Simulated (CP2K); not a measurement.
# Near-edge X-ray absorption of sulfuryl fluoride by TDDFT, part 2 of 3

Aim: the absorption lines of gas-phase sulfuryl fluoride (S L₂,₃ and F K edges), atom by atom, and how they depend on functional, basis and the core-level correction.

CP2K 2026.2; core excitations of sulfuryl fluoride by linear-response TDDFT with core-valence separation.

So far. Step 2 (Geometry): The optimisation converged. Bond lengths (Å): O1–S2 1.421, S2–O3 1.423, S2–F4 1.576, S2–F5 1.570. Step 4 (GW2X correction, S L₂,₃ edge): The lowest line over the strength cut lies at 170.61 eV, against 168.49 eV (PBEh(45%), aug-cc-pVTZ).

### 5. F K edge, PBEh(45%), aug-cc-pVTZ

Level of this step: core excitations by linear-response TDDFT with core-valence separation, all-electron GAPW, PBEh(45%) (CP2K).

One atom of each bonding pattern is excited: F4 (bonded to S), counted 2 times.

run.inp reads:

```
&GLOBAL
  PROJECT mol
  RUN_TYPE ENERGY
  PRINT_LEVEL LOW
  PREFERRED_DIAG_LIBRARY SCALAPACK
&END GLOBAL
&FORCE_EVAL
  &DFT
    BASIS_SET_FILE_NAME EMSL_BASIS_SETS
    POTENTIAL_FILE_NAME POTENTIAL
    AUTO_BASIS RI_XAS MEDIUM
    CHARGE 0
    &MGRID
      CUTOFF 300
      REL_CUTOFF 50
      NGRIDS 5
    &END MGRID
    &QS
      METHOD GAPW
    &END QS
    &POISSON
      PERIODIC NONE
      PSOLVER WAVELET
    &END POISSON
    &SCF
      SCF_GUESS ATOMIC
      EPS_SCF 1.0E-07
      MAX_SCF 60
    &END SCF
    &XC
      &XC_FUNCTIONAL
        &HYB_GGA_XC_PBEH
          _BETA 0.45
        &END HYB_GGA_XC_PBEH
      &END XC_FUNCTIONAL
      &HF
        FRACTION 0.45
        &MEMORY
          MAX_MEMORY 3000
        &END MEMORY
      &END HF
    &END XC
    &XAS_TDP
      &DONOR_STATES
        DEFINE_EXCITED BY_INDEX
        ATOM_LIST 4
        STATE_TYPES 1s
        N_SEARCH 9
        LOCALIZE
      &END DONOR_STATES
      TAMM_DANCOFF T
      N_EXCITED 30
      GRID F 150 200
      &KERNEL
        RI_REGION 3
        &XC_FUNCTIONAL
          &HYB_GGA_XC_PBEH
            _BETA 0.45
          &END HYB_GGA_XC_PBEH
        &END XC_FUNCTIONAL
        &EXACT_EXCHANGE
          FRACTION 0.45
        &END EXACT_EXCHANGE
      &END KERNEL
    &END XAS_TDP
    &LOCALIZE
    &END LOCALIZE
  &END DFT
  &SUBSYS
    &CELL
      ABC 11 11 11
      PERIODIC NONE
    &END CELL
    &TOPOLOGY
      &CENTER_COORDINATES
      &END CENTER_COORDINATES
    &END TOPOLOGY
    &COORD
      O    -0.233557   -1.107589   -0.982988
      S    -0.057993   -0.143995    0.046051
      O    -0.323162   -0.358264    1.427543
      F    -0.782573    1.182343   -0.399191
      F     1.397284    0.427505   -0.091415
    &END COORD
    &KIND O
      BASIS_SET aug-cc-pVTZ
      POTENTIAL ALL
    &END KIND
    &KIND S
      BASIS_SET aug-cc-pVTZ
      POTENTIAL ALL
    &END KIND
    &KIND F
      BASIS_SET aug-cc-pVTZ
      POTENTIAL ALL
    &END KIND
  &END SUBSYS
&END FORCE_EVAL
```

Command:

```bash
> OMP_NUM_THREADS=2 cp2k.psmp -i run.inp -o run.out
```

Numbers of over 12 decimals in the logs are rounded to 6 here.

Log:

```text
 [... SCF ...]
 Total energy:                                              -747.991282
 [...]
  # Start of calculations for donor state of type 1s for atom   4 of kind F
    The following localized MO(s) have been associated with the donor state(s)
    based on the overlap with the components of a minimal STO basis:
                                             Spin   MO index     overlap(sum)
                                                1          3          0.99936
    The next best overlap for spin 1 is 0.00000 for MO with index    1
    Mulliken population analysis retricted to the associated MO(s) yields:
                                                  Spin  MO index     charge
                                                     1         3      1.000
    Calculations done:
    First singlet XAS excitation energy (eV):                681.979925
  !===========================================================================!
  !     End of TDDFPT driven X-rays absorption spectroscopy calculations      !
  !===========================================================================!
 ENERGY| Total FORCE_EVAL ( QS ) energy [hartree]           -747.991282
```

Run time: 79 s. Hardware: 2 threads of Arm Neoverse V1, shared host; peak memory 3.1 GiB.

234 basis functions. The leading line of an atom is its first one with 35 % of the strongest within 2.5 eV of its lowest line over the strength cut. The first lines with a strength over 0.0015, states within 0.01 eV together:

```csv
atom,energy (eV),states,"strength, one atom"
"F4 (bonded to S), 2 alike",681.98,1,0.0398
,685.56,1,0.0112
,686.18,1,0.0049
,687.06,1,0.0019
,687.32,1,0.0096
,688.77,1,0.0067
,689.55,1,0.0022
```

On this uncorrected scale the thresholds (GW2X ionisation energy less its shift, from the run below) lie at F4 688.1 eV; lines above them are discretised continuum.

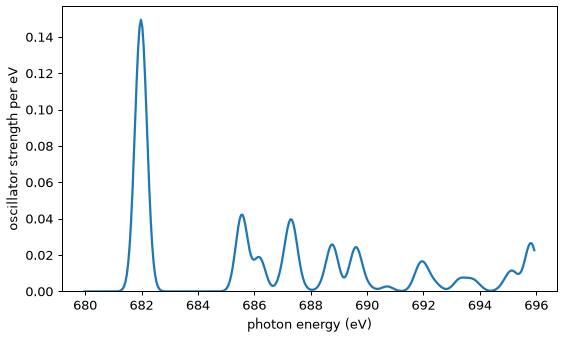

The F K spectrum of all atoms, Gaussian full width 0.5 eV.

### 6. GW2X correction, F K edge

Changed: GW2X switched on. The orbitals of the earlier run with this functional and basis are copied in, so most of the SCF is skipped.

run.inp, as its differences from that of step 5:

```diff
@@ -25,3 +25,3 @@
     &SCF
-      SCF_GUESS ATOMIC
+      SCF_GUESS RESTART
       EPS_SCF 1.0E-07
@@ -64,2 +64,4 @@
       &END KERNEL
+      &GW2X
+      &END GW2X
     &END XAS_TDP
```

Log:

```text
 [... SCF ...]
 Total energy:                                              -747.991282
 [...]
  # Start of calculations for donor state of type 1s for atom   4 of kind F
    The following localized MO(s) have been associated with the donor state(s)
    based on the overlap with the components of a minimal STO basis:
                                             Spin   MO index     overlap(sum)
                                                1          3          0.99936
[...]
4                        0.000048
      Final GW2X shift for this donor MO (eV):   3.964788
    Calculations done:
    First singlet XAS excitation energy (eV):                685.944727
    Ionization potentials for XPS (GW2X):                    692.097693
  !===========================================================================!
  !     End of TDDFPT driven X-rays absorption spectroscopy calculations      !
  !===========================================================================!
 ENERGY| Total FORCE_EVAL ( QS ) energy [hartree]           -746.215994
```

Wall time 44 s (2 threads); peak memory 3.3 GiB.

The closing ENERGY line (-746.216 Ha) differs from the SCF total energy (-747.991 Ha); it is printed after the GW2X step and isn't used here.

Against PBEh(45%) in aug-cc-pVTZ, the leading line moves by +3.97 eV, to 685.95 eV.

```csv
atom,GW2X shift (eV),core ionisation energy (eV),leading line (eV),term value (eV)
F4,3.96,692.10,685.95,6.15
```

### 7. Another functional, S L₂,₃ edge

Changed: functional from PBEh(45%) to PBE0.

run.inp reads:

```
&GLOBAL
  PROJECT mol
  RUN_TYPE ENERGY
  PRINT_LEVEL LOW
  PREFERRED_DIAG_LIBRARY SCALAPACK
&END GLOBAL
&FORCE_EVAL
  &DFT
    BASIS_SET_FILE_NAME EMSL_BASIS_SETS
    POTENTIAL_FILE_NAME POTENTIAL
    AUTO_BASIS RI_XAS MEDIUM
    CHARGE 0
    &MGRID
      CUTOFF 300
      REL_CUTOFF 50
      NGRIDS 5
    &END MGRID
    &QS
      METHOD GAPW
    &END QS
    &POISSON
      PERIODIC NONE
      PSOLVER WAVELET
    &END POISSON
    &SCF
      SCF_GUESS ATOMIC
      EPS_SCF 1.0E-07
      MAX_SCF 60
    &END SCF
    &RELATIVISTIC
      METHOD ZORA
      ZORA_TYPE MP
      TRANSFORMATION ATOM
    &END RELATIVISTIC
    &XC
      &XC_FUNCTIONAL
        &HYB_GGA_XC_PBEH
        &END HYB_GGA_XC_PBEH
      &END XC_FUNCTIONAL
      &HF
        FRACTION 0.25
        &MEMORY
          MAX_MEMORY 3000
        &END MEMORY
      &END HF
    &END XC
    &XAS_TDP
      &DONOR_STATES
        DEFINE_EXCITED BY_INDEX
        ATOM_LIST 2
        STATE_TYPES 2p
        N_SEARCH 9
        LOCALIZE
      &END DONOR_STATES
      TAMM_DANCOFF T
      N_EXCITED 16
      EXCITATIONS RCS_SINGLET
      EXCITATIONS RCS_TRIPLET
      SOC
      GRID S 150 200
      &KERNEL
        RI_REGION 3
        &XC_FUNCTIONAL
          &HYB_GGA_XC_PBEH
          &END HYB_GGA_XC_PBEH
        &END XC_FUNCTIONAL
        &EXACT_EXCHANGE
          FRACTION 0.25
        &END EXACT_EXCHANGE
      &END KERNEL
    &END XAS_TDP
    &LOCALIZE
    &END LOCALIZE
  &END DFT
  &SUBSYS
    &CELL
      ABC 11 11 11
      PERIODIC NONE
    &END CELL
    &TOPOLOGY
      &CENTER_COORDINATES
      &END CENTER_COORDINATES
    &END TOPOLOGY
    &COORD
      O    -0.233557   -1.107589   -0.982988
      S    -0.057993   -0.143995    0.046051
      O    -0.323162   -0.358264    1.427543
      F    -0.782573    1.182343   -0.399191
      F     1.397284    0.427505   -0.091415
    &END COORD
    &KIND O
      BASIS_SET aug-cc-pVTZ
      POTENTIAL ALL
    &END KIND
    &KIND S
      BASIS_SET aug-cc-pVTZ
      POTENTIAL ALL
    &END KIND
    &KIND F
      BASIS_SET aug-cc-pVTZ
      POTENTIAL ALL
    &END KIND
  &END SUBSYS
&END FORCE_EVAL
```

Log:

```text
 [... SCF ...]
 Total energy:                                              -749.843447
 [...]
  # Start of calculations for donor state of type 2p for atom   2 of kind S
    The following localized MO(s) have been associated with the donor state(s)
    based on the overlap with the components of a minimal STO basis:
                                             Spin   MO index     overlap(sum)
                                                1          7          1.52421
[...]
1         9      1.027
    Calculations done:
    First singlet XAS excitation energy (eV):                165.651581
    First triplet XAS excitation energy (eV):                165.125197
    First SOC XAS excitation energy (eV):                    164.762168
  !===========================================================================!
  !     End of TDDFPT driven X-rays absorption spectroscopy calculations      !
  !===========================================================================!
 ENERGY| Total FORCE_EVAL ( QS ) energy [hartree]           -749.843447
```

It took 84 s on 2 threads; peak memory 3 GiB.

The lowest line over the strength cut lies at 165.13 eV, against 168.49 eV (PBEh(45%), aug-cc-pVTZ).

### 8. Another functional, F K edge

Changed: functional from PBEh(45%) to PBE0.

run.inp, as its differences from that of step 5:

```diff
@@ -32,3 +32,2 @@
         &HYB_GGA_XC_PBEH
-          _BETA 0.45
         &END HYB_GGA_XC_PBEH
@@ -36,3 +35,3 @@
       &HF
-        FRACTION 0.45
+        FRACTION 0.25
         &MEMORY
@@ -57,3 +56,2 @@
           &HYB_GGA_XC_PBEH
-            _BETA 0.45
           &END HYB_GGA_XC_PBEH
@@ -61,3 +59,3 @@
         &EXACT_EXCHANGE
-          FRACTION 0.45
+          FRACTION 0.25
         &END EXACT_EXCHANGE
```

Log:

```text
 [... SCF ...]
 Total energy:                                              -747.974090
 [...]
  # Start of calculations for donor state of type 1s for atom   4 of kind F
    The following localized MO(s) have been associated with the donor state(s)
    based on the overlap with the components of a minimal STO basis:
                                             Spin   MO index     overlap(sum)
                                                1          3          0.99909
    The next best overlap for spin 1 is 0.00000 for MO with index    1
    Mulliken population analysis retricted to the associated MO(s) yields:
                                                  Spin  MO index     charge
                                                     1         3      1.000
    Calculations done:
    First singlet XAS excitation energy (eV):                672.978988
  !===========================================================================!
  !     End of TDDFPT driven X-rays absorption spectroscopy calculations      !
  !===========================================================================!
 ENERGY| Total FORCE_EVAL ( QS ) energy [hartree]           -747.974090
```

Elapsed: 77 s, on 2 threads; peak memory 3.1 GiB; 2.3 min of CPU time.

Against PBEh(45%) in aug-cc-pVTZ, the leading line moves by -9.00 eV, to 672.98 eV; the strength of F4's goes from 0.0398 to 0.0295. The next line of F4 over the strength cut lies 2.12 eV higher, against 3.58.

### 9. GW2X on another functional, S L₂,₃ edge

Changed: functional from PBEh(45%) to PBE0 and GW2X switched on. The orbitals of the earlier run with this functional and basis are copied in, so most of the SCF is skipped.

run.inp reads:

```
&GLOBAL
  PROJECT mol
  RUN_TYPE ENERGY
  PRINT_LEVEL LOW
  PREFERRED_DIAG_LIBRARY SCALAPACK
&END GLOBAL
&FORCE_EVAL
  &DFT
    BASIS_SET_FILE_NAME EMSL_BASIS_SETS
    POTENTIAL_FILE_NAME POTENTIAL
    AUTO_BASIS RI_XAS MEDIUM
    CHARGE 0
    &MGRID
      CUTOFF 300
      REL_CUTOFF 50
      NGRIDS 5
    &END MGRID
    &QS
      METHOD GAPW
    &END QS
    &POISSON
      PERIODIC NONE
      PSOLVER WAVELET
    &END POISSON
    &SCF
      SCF_GUESS RESTART
      EPS_SCF 1.0E-07
      MAX_SCF 60
    &END SCF
    &RELATIVISTIC
      METHOD ZORA
      ZORA_TYPE MP
      TRANSFORMATION ATOM
    &END RELATIVISTIC
    &XC
      &XC_FUNCTIONAL
        &HYB_GGA_XC_PBEH
        &END HYB_GGA_XC_PBEH
      &END XC_FUNCTIONAL
      &HF
        FRACTION 0.25
        &MEMORY
          MAX_MEMORY 3000
        &END MEMORY
      &END HF
    &END XC
    &XAS_TDP
      &DONOR_STATES
        DEFINE_EXCITED BY_INDEX
        ATOM_LIST 2
        STATE_TYPES 2p
        N_SEARCH 9
        LOCALIZE
      &END DONOR_STATES
      TAMM_DANCOFF T
      N_EXCITED 16
      EXCITATIONS RCS_SINGLET
      EXCITATIONS RCS_TRIPLET
      SOC
      GRID S 150 200
      &KERNEL
        RI_REGION 3
        &XC_FUNCTIONAL
          &HYB_GGA_XC_PBEH
          &END HYB_GGA_XC_PBEH
        &END XC_FUNCTIONAL
        &EXACT_EXCHANGE
          FRACTION 0.25
        &END EXACT_EXCHANGE
      &END KERNEL
      &GW2X
      &END GW2X
    &END XAS_TDP
    &LOCALIZE
    &END LOCALIZE
  &END DFT
  &SUBSYS
    &CELL
      ABC 11 11 11
      PERIODIC NONE
    &END CELL
    &TOPOLOGY
      &CENTER_COORDINATES
      &END CENTER_COORDINATES
    &END TOPOLOGY
    &COORD
      O    -0.233557   -1.107589   -0.982988
      S    -0.057993   -0.143995    0.046051
      O    -0.323162   -0.358264    1.427543
      F    -0.782573    1.182343   -0.399191
      F     1.397284    0.427505   -0.091415
    &END COORD
    &KIND O
      BASIS_SET aug-cc-pVTZ
      POTENTIAL ALL
    &END KIND
    &KIND S
      BASIS_SET aug-cc-pVTZ
      POTENTIAL ALL
    &END KIND
    &KIND F
      BASIS_SET aug-cc-pVTZ
      POTENTIAL ALL
    &END KIND
  &END SUBSYS
&END FORCE_EVAL
```

Log:

```text
 [... SCF ...]
 Total energy:                                              -749.843447
 [...]
  # Start of calculations for donor state of type 2p for atom   2 of kind S
    The following localized MO(s) have been associated with the donor state(s)
    based on the overlap with the components of a minimal STO basis:
                                             Spin   MO index     overlap(sum)
                                                1          7          1.52421
[...]
First SOC XAS excitation energy (eV):                    172.178347
    Ionization potentials for XPS (GW2X + SOC):              178.158915
                                                             177.032558
                                                             176.856777
  !===========================================================================!
  !     End of TDDFPT driven X-rays absorption spectroscopy calculations      !
  !===========================================================================!
 ENERGY| Total FORCE_EVAL ( QS ) energy [hartree]           -748.067120
```

Wall time 54 s (2 threads); peak memory 3.4 GiB; 97 s of CPU time.

The closing ENERGY line (-748.067 Ha) differs from the SCF total energy (-749.843 Ha); it is printed after the GW2X step and isn't used here.

The lowest line over the strength cut lies at 172.56 eV, against 168.49 eV (PBEh(45%), aug-cc-pVTZ).

Core ionisation energies at this level: S2 176.86/177.03/178.16 eV; the 2p½ level lies 1.21 eV above the 2p3/2 pair.

[end of part 2 of 3]

[Banner, clock and machine lines of the logs are left out without a mark of their own.]

[Logs are printed without paths, hosts, clocks, repeated set-up lines and the standing remarks that a program may print on its own settings, such as how far it seeks lower states.]

[Hosts, paths, dates, database ids (printed as entryN), source tags and the programs' standing remarks are cut or masked in the printed files.]
